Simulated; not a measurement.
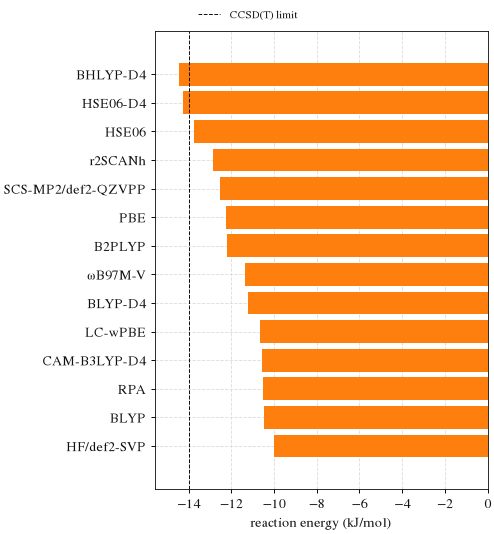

Electronic reaction energy of SnHOCl ([OH][Sn][Cl]) [singlet] + HBr (Br) → SnHOBr ([OH][Sn][Br]) [singlet] + HCl (Cl) (SMILES in brackets) at several levels (functionals in def2-TZVPP unless a basis is named), isolated molecules at PBE0-D4 triple-zeta geometries, minima by their frequencies, no zero-point or thermal terms. The line is frozen-core CCSD(T) at the basis limit (MP2 extrapolated from triple and quadruple zeta, plus CCSD(T) less MP2 in a smaller set). B2PLYP and RPA hold a correlation term that converges slowly with the basis, so part of the distance to the limit is basis error. No dispersion term is added to HSE06, r2SCANh, PBE, B2PLYP, LC-wPBE and BLYP. The distance of SCS-MP2/def2-QZVPP and HF/def2-SVP to the limit includes basis error. Core potentials past Kr.

**Which level comes closest to the line (CCSD(T) limit), and which misses most?**

Closest HSE06 (−13.7 kJ/mol) and HSE06-D4 (−14.2 kJ/mol), against −14.0 kJ/mol; farthest HF/def2-SVP (−10.0 kJ/mol).

**Give the values.**

```
             level  kJ/mol  less CCSD(T) limit
          BHLYP-D4   −14.4                −0.4
          HSE06-D4   −14.2                −0.3
             HSE06   −13.7                 0.3
           r2SCANh   −12.8                 1.2
SCS-MP2/def2-QZVPP   −12.5                 1.5
               PBE   −12.3                 1.7
            B2PLYP   −12.2                 1.8
           ωB97M-V   −11.4                 2.6
           BLYP-D4   −11.2                 2.8
           LC-wPBE   −10.6                 3.4
      CAM-B3LYP-D4   −10.6                 3.4
               RPA   −10.5                 3.5
              BLYP   −10.5                 3.5
       HF/def2-SVP   −10.0                 4.0
     CCSD(T) limit   −14.0                 0.0
```

Known limits of this run: no scalar relativity up to krypton; outer-core shells are correlated without core-valence functions, which makes the correlated values less sure; spin-orbit coupling is left out, and with Sn it can shift these values.
